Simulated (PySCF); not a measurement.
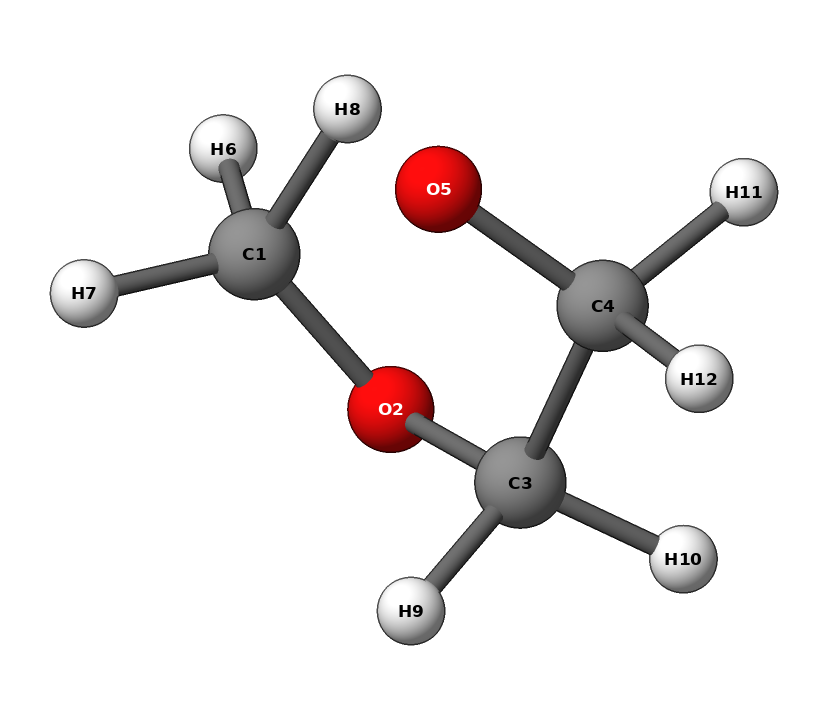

The questions are on isotropic NMR shieldings of the H atoms. Charge −1, singlet. Geometry: a distorted geometry made from a computed GFN2-xTB structure, not a minimum. Properties computed with GIAO PBE0/pcSseg-1 NMR shielding, non-relativistic, gas phase (PySCF 2.14.0).

Give the isotropic NMR shieldings of the H atoms atom by atom.

```
atom  σ (ppm)
  H6    27.93
  H7    27.77
  H8    17.86
  H9    27.22
 H10    28.31
 H11    22.66
 H12    21.43
```

Run time: the PBE0/pcSseg-1 NMR shielding run behind this (12 atoms in its input) took 9.2 s (wall time) on one thread (processor not recorded).
